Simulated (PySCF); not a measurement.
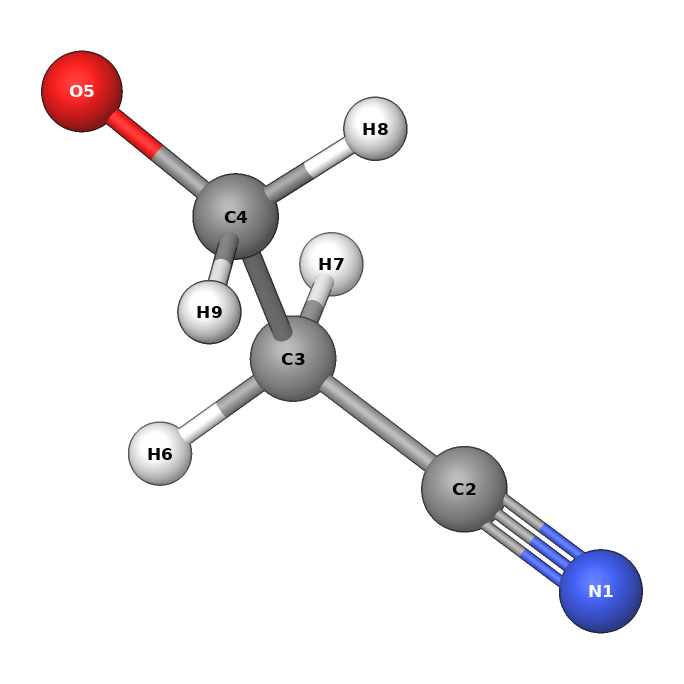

Charge 0, doublet. Computed geometry: GFN2-xTB optimisation. No frequency run is at hand to confirm it as a minimum. Properties computed with UKS B3LYP, pcH-1 on C H N O, non-relativistic (PySCF 2.14.0).

Give the isotropic hyperfine couplings (Fermi-contact term alone) of N1, C2, C3, C4, O5, H6, H7, H8, H9.

```
atom  isotope  a_iso (MHz)
  N1      14N         −0.1
  C2      13C         −1.4
  C3      13C         −8.6
  C4      13C        −48.0
  O5      17O        −49.1
  H6       1H          3.3
  H7       1H          3.3
  H8       1H        261.9
  H9       1H        262.0
```

The run warned: orbitally degenerate or nearly so: second-order g, spin-orbit hyperfine and D do not apply.

The PySCF run behind this (9 atoms in its input) took 24 s (wall time) on one thread of Arm Neoverse N1, with a peak memory of 0.58 GiB. The host was shared, so the time is rough.
